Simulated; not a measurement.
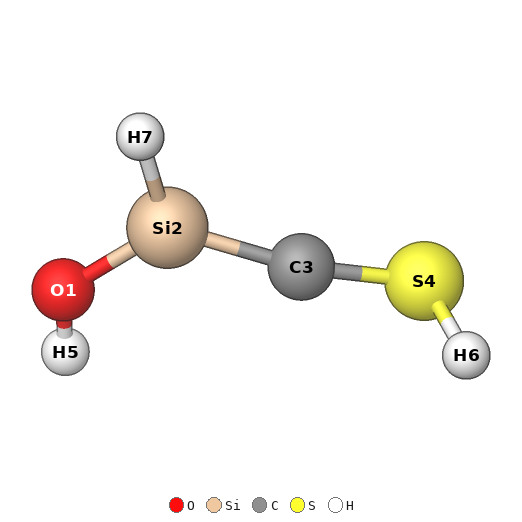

Atoms carry their numbers in the input. The species has charge +1 and is a spin singlet. The computed structure is the end point of a PBE-D4/def2-SVP optimisation. No frequency run is at hand to confirm it as a minimum.

List the bonds and their lengths.

```tsv
bond	length (Å)
O1–Si2	1.623
O1–H5	0.977
Si2–C3	1.736
Si2–H7	1.477
C3–S4	1.590
S4–H6	1.401
```

Time and hardware: the calculation behind this (7 atoms in its input) took 27 s of wall time on 2 threads of Arm Neoverse V2. The host was shared, and the program was a development build.
